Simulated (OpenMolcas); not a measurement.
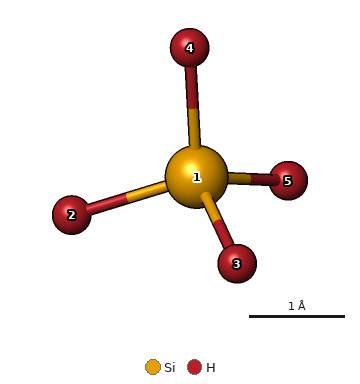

Fig. 1: The structure (ball-and-stick view, seen at a tilt; atoms are numbered from 1 in the order of the input).

# Run report: SiH4 (charge +1), single-point calculation

SiH4, charge +1, multiplicity 2, computed with CASPT2/STO-3G (OpenMolcas 26.06).

The geometry is that of the parent species in another charge or spin state. The geometry comes from this level: GFN2-xTB.

**Input**
```
* H4Si CASPT2
&gateway
baslib=$CurrDir
coord
5
angstrom
Si       0.000060      -0.000040       0.000090
H        0.011300      -0.019430       1.460880
H        1.373450       0.011260      -0.497760
H       -0.696580       1.196700      -0.465720
H       -0.688230      -1.188490      -0.497490
basis=STO-3G
group=NoSym
&seward
&rasscf
fileorb=$CurrDir/step2.RasOrb
spin=2
nactel=3 0 0
inactive=7
ras2=3
orblisting=Nothing
orbappear=Compact
&caspt2
imaginary=0.1
frozen=5
```

Machine: 1 thread of Arm Neoverse V2, 24 GiB of memory available, shared host.

Run as:
```bash
export MOLCAS_MEM=1860
pymolcas step3.inp > step3.log
```

**Log**
```
--- Start Module: gateway ---

                                              &GATEWAY

                       available to each process: 1.9 GB of memory, 1 thread

 Basis Set     1 Label: SI.STO-3G
 Basis set is read from library:.
 basistype.tbl is not found

 Basis Set     2 Label: H.STO-3G
 Basis set is read from library:.
 basistype.tbl is not found

++    Symmetry information:
      ---------------------

                    Character Table for C1

                             E
                    a        1  x, y, xy, Rz, z, xz, Ry, yz, Rx, I
--

++    Basis set information:
      ----------------------

      Basis set label: SI.STO-3G.........

      Electronic valence basis set:
      ------------------
      Associated Effective Charge  14.000000 au
      Associated Actual Charge     14.000000 au
      Nuclear Model: Point charge

      Shell  nPrim  nBasis  Cartesian Spherical Contaminant
         s       9       3        X
         p       6       2        X

      Basis set label: H.STO-3G.........

      Electronic valence basis set:
      ------------------
      Associated Effective Charge   1.000000 au
      Associated Actual Charge      1.000000 au
      Nuclear Model: Point charge

      Shell  nPrim  nBasis  Cartesian Spherical Contaminant
         s       3       1        X
--

++    Molecular structure info:
      -------------------------

                    ************************************************
                    **** Cartesian Coordinates / bohr, angstrom ****
                    ************************************************

     Center  Label                x              y              z                     x              y              z
        1      SI1              0.000113      -0.000076       0.000170              0.000060      -0.000040       0.000090
        2      H2               0.021354      -0.036717       2.760663              0.011300      -0.019430       1.460880
        3      H3               2.595444       0.021278      -0.940630              1.373450       0.011260      -0.497760
        4      H4              -1.316345       2.261435      -0.880083             -0.696580       1.196700      -0.465720
        5      H5              -1.300566      -2.245921      -0.940120             -0.688230      -1.188490      -0.497490

                    ***************************************
                    *    InterNuclear Distances / bohr    *
                    ***************************************

               1 SI1           2 H2            3 H3            4 H4            5 H5
    1 SI1      0.000000
    2 H2       2.760818        0.000000
    3 H3       2.760671        4.508756        0.000000
    4 H4       2.760859        4.508434        4.508222        0.000000
    5 H5       2.760386        4.508198        4.507670        4.507783        0.000000

                    *******************************************
                    *    InterNuclear Distances / angstrom    *
                    *******************************************

               1 SI1           2 H2            3 H3            4 H4            5 H5
    1 SI1      0.000000
    2 H2       1.460962        0.000000
    3 H3       1.460884        2.385931        0.000000
    4 H4       1.460984        2.385761        2.385648        0.000000
    5 H5       1.460734        2.385635        2.385356        2.385416        0.000000

                    **************************************
                    *    Valence Bond Angles / degree    *
                    **************************************
                          Atom centers                 Phi
                      2 H2       1 SI1      3 H3       109.49
                      2 H2       1 SI1      4 H4       109.47
                      2 H2       1 SI1      5 H5       109.48
                      3 H3       1 SI1      4 H4       109.47
                      3 H3       1 SI1      5 H5       109.46
                      4 H4       1 SI1      5 H5       109.46
--

            Nuclear Potential Energy             21.61574694 au

--- Stop Module: gateway /rc=_RC_ALL_IS_WELL_ ---

--- Start Module: seward ---

                                              &SEWARD

                       available to each process: 1.9 GB of memory, 1 thread

               SEWARD will generate:
                  Multipole Moment integrals up to order  2
                  Kinetic Energy integrals
                  Nuclear Attraction integrals (point charge)
                  One-Electron Hamiltonian integrals
                  Velocity integrals
                  Orbital angular momentum around (  0.0001  -0.0001   0.0001 )
                  Velocity quadrupole around (  0.0001  -0.0001   0.0001 )
                  Two-Electron Repulsion integrals

                   Integrals are discarded if absolute value <: 1.00E-14
                   Integral cutoff threshold is set to       <: 1.00E-16

            Nuclear Potential Energy             21.61574694 au

      Basis set specifications :
      Symmetry species         a
      Basis functions           13

--- Stop Module: seward /rc=_RC_ALL_IS_WELL_ ---

--- Start Module: rasscf ---

                                              &RASSCF

                       available to each process: 1.9 GB of memory, 1 thread

      Header of the ONEINT file:
      --------------------------

      OrdInt status: non-squared

      Cartesian coordinates in angstrom:
      -----------------------------------------------------
      No.  Label        X            Y            Z
      -----------------------------------------------------
       1   SI1        0.00006000  -0.00004000   0.00009000
       2   H2         0.01130000  -0.01943000   1.46088000
       3   H3         1.37345000   0.01126000  -0.49776000
       4   H4        -0.69658000   1.19670000  -0.46572000
       5   H5        -0.68823000  -1.18849000  -0.49749000
      -----------------------------------------------------
      Nuclear repulsion energy =   21.61574694

++    Wave function specifications:
      -----------------------------

      Number of closed shell electrons          14
      Number of electrons in active shells       3
      Max number of holes in RAS1 space          0
      Max nr of electrons in RAS3 space          0
      Number of inactive orbitals                7
      Number of active orbitals                  3
      Number of secondary orbitals               3
      Spin quantum number                      0.5
      State symmetry                             1
--

++    Orbital specifications:
      -----------------------

      Symmetry species                           1
                                                 a
      Frozen orbitals                            0
      Inactive orbitals                          7
      Active orbitals                            3
      RAS1 orbitals                              0
      RAS2 orbitals                              3
      RAS3 orbitals                              0
      Secondary orbitals                         3
      Deleted orbitals                           0
      Number of basis functions                 13
--

++    CI expansion specifications:
      ----------------------------

      Number of CSFs                             8
      Number of determinants                     9
      Number of root(s) required                 1
      Root chosen for geometry opt.              1
      CI root used                               1

      highest root included in the CI            1
      max. size of the explicit Hamiltonian      8
--

++    Optimization specifications:
      ----------------------------

      RASSCF algorithm: Conventional
      Maximum number of macro iterations       200
      Maximum number of SX iterations          100
      Threshold for RASSCF energy            1.000E-08
      Threshold for max MO rotation          1.000E-01
      Threshold for max BLB element          1.000E-04
      Level shift parameter                  5.000E-01
      Make Quasi-Newton update
--

      The MO-coefficients are taken from the file:
      step2.RasOrb
      Title: RASSCF average (pseudo-natural) orbitals

      Total molecular charge    1.00

      ************************************************************************************************************************
      *                                            Wave function control section                                             *
      ************************************************************************************************************************

                                         RASSCF iterations: Energy and convergence statistics
                                         ----------------------------------------------------

          iter iter root      energy       change     param      element    value   shift minimum  type update hh:mm:ss
 Nr of preliminary CI iterations:   1
        1   1    4    1  -287.53076611    0.00E+00  -5.21E-05    8  12 1 -1.56E-05   0.41   0.00    SX    NO    0:00:00
        2   1    3    1  -287.53076611   -1.64E-09  -2.67E-05    7   9 1 -8.92E-06   0.41   0.00    SX    NO    0:00:00
        3   1    3    1  -287.53076611   -7.67E-10  -1.78E-05    7   9 1 -7.75E-06   0.41   0.00    SX    NO    0:00:00
        4   1    3    1  -287.53076611   -4.69E-10  -1.61E-05    7   9 1 -6.70E-06   0.41   0.00    SX    NO    0:00:00
      Convergence after  4 iterations
        5   1    3    1  -287.53076611   -3.26E-10  -1.61E-05    7   9 1 -5.78E-06   0.41   0.00    SX    NO    0:00:00

      ************************************************************************************************************************
                                                      Wave function printout:
                       occupation of active orbitals, and spin coupling of open shells (u,d: Spin up or down)
      ************************************************************************************************************************

      Note: transformation to natural orbitals
      has been made, which may change the order of the CSFs.

      printout of CI-coefficients larger than  0.05 for root  1
      energy=    -287.530766
      conf/sym  111     Coeff  Weight
             1  2u0  -0.99122 0.98252
             5  02u   0.05801 0.00336
             8  0u2  -0.10481 0.01098

      Natural orbitals and occupation numbers for root  1
      sym 1:   1.968223   1.002550   0.029228

      ************************************************************************************************************************
      *                                                    Final results                                                     *
      ************************************************************************************************************************

++    Final optimization conditions:
      ------------------------------

      Average CI energy                            -287.53076611
      RASSCF energy for state  1                   -287.53076611
      Super-CI energy                                -0.00000000
      RASSCF energy change                           -0.00000000
      Max change in MO coefficients              -1.864E-05
      Max non-diagonal density matrix element    -1.609E-05
      Maximum BLB matrix element                 -5.781E-06
      (orbital pair   7,   9 in symmetry   1)
      Norm of electronic gradient            9.847E-06
--

      Final state energy(ies):
      ------------------------

::    RASSCF root number  1 Total energy:   -287.53076611
      Von Neumann Entropy (Root   1) =  0.61127

      Mulliken population analysis for root number:  1
      -----------------------------------------------

++    Molecular charges:
      ------------------

      Mulliken charges per centre
      ---------------------------

                SI1     H2      H3      H4      H5
      Total   13.2280  1.0071  0.7745  0.9833  1.0071

      N-E      0.7720 -0.0071  0.2255  0.0167 -0.0071

      Total electronic charge=   17.000000

      Total            charge=    1.000000
--

      Expectation values of various properties for root number:  1
      -----------------------------------------------------------

++    Molecular properties:
      ---------------------

      Charge (e):
                      =    1.0000
      Dipole Moment (debye):
      Origin of the operator (angstrom)=    0.0001   -0.0000    0.0001
                   X=  1.8935E+00               Y=  1.5076E-01               Z= -7.6669E-01           Total=  2.0484E+00
      Center of Charge (angstrom)
                     X=    0.39426172               Y=    0.03135311               Z=   -0.15954459
      Quadrupole Moment (debye*angstrom):
      Origin of the operator (angstrom)=    0.0001   -0.0000    0.0001
                  XX= -8.5513E+00              XY= -2.2842E-01              XZ= -1.1882E+00              YY= -1.2087E+01
                  YZ= -2.0754E-02              ZZ= -1.1821E+01
      In traceless form (debye*angstrom)
                  XX=  3.4026E+00              XY= -3.4264E-01              XZ= -1.7824E+00              YY= -1.9010E+00
                  YZ= -3.1132E-02              ZZ= -1.5015E+00
--

      Mulliken spin population analysis for root number:  1
      ---------------------------------------------------

++    Molecular charges:
      ------------------

      Mulliken spin population per centre
      ---------------------------

                SI1     H2      H3      H4      H5
      Total    0.1852  0.0178  0.6748  0.1043  0.0179

      Total electronic spin=    1.000000
--

      Average orbitals are written to the RASORB file
      Natural orbitals for root   1 are written to the RASORB.1 file
      Spin density orbitals for root   1 are written to the SPDORB.1 file

--- Stop Module: rasscf /rc=_RC_ALL_IS_WELL_ ---

--- Start Module: caspt2 ---

                                              &CASPT2

                       available to each process: 1.9 GB of memory, 1 thread

 ###############################################################################
 ###    WARNING: User changed nr of frozen orbitals.                         ###
 ###############################################################################

++    Wave function specifications:
      -----------------------------

      Number of closed shell electrons           4
      Number of electrons in active shells       3
      Max number of holes in RAS1 space          0
      Max number of electrons in RAS3 space      0
      Number of inactive orbitals                2
      Number of active orbitals                  3
      Number of secondary orbitals               3
      Spin quantum number                      0.5
      State symmetry                             1
      Number of CSFs                             8
      Number of CASSCF root(s) available         1
      CASPT2 state passed to geometry opt.       1
      A file JOBMIX will be created
      This is a CASSCF or RASSCF reference function
--

++    Orbital specifications:
      -----------------------

      Symmetry species                           1
                                                 a
      Frozen orbitals                            5
      Inactive orbitals                          2
      Active orbitals                            3
      Secondary orbitals                         3
      Deleted orbitals                           0
      Number of basis functions                 13
--

++    CASPT2 specifications:
      ----------------------

      Type of calculation                        SS-CASPT2
      Fock operator                              state-specific
      IPEA shift                                 0.25
      Real shift                                 0.00
      Imaginary shift                            0.10
      The input orbitals will be transformed to quasi-canonical
--

--------------------------------------------------------------------------------
 Estimated memory requirements:
  POLY3 :                   250248
  RHS:                      250668
  SIGMA :                   250432
  PRPCTL:                        0
 Available workspace:    232491056

++ CASPT2 computation for group   1

********************************************************************************
 Multi-State initialization phase begins for group   1
--------------------------------------------------------------------------------
********************************************************************************
 Compute H0 matrices for state    1
--------------------------------------------------------------------------------
--------------------------------------------------------------------------------
 H0 matrices have been computed.

********************************************************************************
  CASPT2 EQUATION SOLUTION
--------------------------------------------------------------------------------

  Total nr of CASPT2 parameters:
   Before reduction:         420
   After  reduction:         291

 Variance of |WF0>:       0.0584865072

 The contributions to the second order correlation energy in atomic units.
-----------------------------------------------------------------------------------------------------------------------------
  IT.      VJTU        VJTI        ATVX        AIVX        VJAI        BVAT        BJAT        BJAI        TOTAL       RNORM
-----------------------------------------------------------------------------------------------------------------------------
   1    -0.000363   -0.000183   -0.001542   -0.002872   -0.002624   -0.000685   -0.003316   -0.018614   -0.030199    0.001889
   2    -0.000364   -0.000184   -0.001548   -0.002911   -0.002635   -0.000697   -0.003336   -0.018669   -0.030345    0.000154
   3    -0.000365   -0.000184   -0.001547   -0.002912   -0.002637   -0.000697   -0.003334   -0.018668   -0.030344    0.000020
   4    -0.000365   -0.000184   -0.001547   -0.002912   -0.002636   -0.000697   -0.003334   -0.018668   -0.030343    0.000001
-----------------------------------------------------------------------------------------------------------------------------

  FINAL CASPT2 RESULT:

      Reference energy:        -287.5307661125
      E2 (Non-variational):      -0.0303428524
      Shift correction:          -0.0000924457
      E2 (Variational):          -0.0304352981
      Total energy:            -287.5612014105
      Residual norm:              0.0000001512
      Reference weight:           0.98388

      Contributions to the CASPT2 correlation energy
      Active & Virtual Only:         -0.0022439278
      One Inactive Excited:          -0.0066109154
      Two Inactive Excited:          -0.0214880092

++ Denominators, etc.
--------------------------------------------------------------------------------------------------------------
 Report on small energy denominators, large coefficients, and large energy contributions.
CASE  SYMM ACTIVE-MIX  NON-ACTIVE INDICES          DENOMINATOR     RHS VALUE       COEFFICIENT     CONTRIBUTION
VJTU     1  Mu1.0001  In1.007                       0.14273078      0.00000534     -0.00001376     -0.00000000
ATVX     1  Mu1.0003  Se1.011                       1.15296587      0.03454818     -0.02657986     -0.00091829
AIVX     1  Mu1.0003  In1.006 Se1.011               1.37115845      0.04841689     -0.03396494     -0.00164448
BJATP    1  Mu1.0002  In1.007 Se1.013 Se1.012       1.98223054     -0.05793675      0.03149641     -0.00182480
BJAIP    1  Se1.013 In1.006 Se1.013 In1.006         2.39567829      0.07203948     -0.03107703     -0.00223877
BJAIP    1  Se1.011 In1.006 Se1.012 In1.007         2.08089409     -0.05312714      0.02650714     -0.00140825
BJAIP    1  Se1.012 In1.006 Se1.013 In1.007         2.16141479     -0.09685084      0.04625406     -0.00447974
BJAIP    1  Se1.012 In1.007 Se1.012 In1.007         1.92715129      0.09287374     -0.04806283     -0.00446377
BJAIP    1  Se1.013 In1.007 Se1.013 In1.007         1.95031531      0.07481115     -0.03818821     -0.00285690
--

   (Skipping property calculation,
    use PROP keyword to activate)
--

  Total CASPT2 energies:
::    CASPT2 Root  1     Total energy:   -287.56120141

  A NEW JOBIPH FILE NAMED 'JOBMIX' IS PREPARED.
********************************************************************************
--- Stop Module: caspt2 /rc=_RC_ALL_IS_WELL_ ---

.##################.
.# Happy landing! #.
.##################.

    Timing: Wall=1.37 User=1.03 System=0.31
```

**Key numbers**

```csv
quantity,value
outcome,converged
total energy,−287.561201 hartree
CASSCF energy,−287.530766 hartree
basis functions,13
wall time,1.6 s
peak memory,0.37 GiB
```
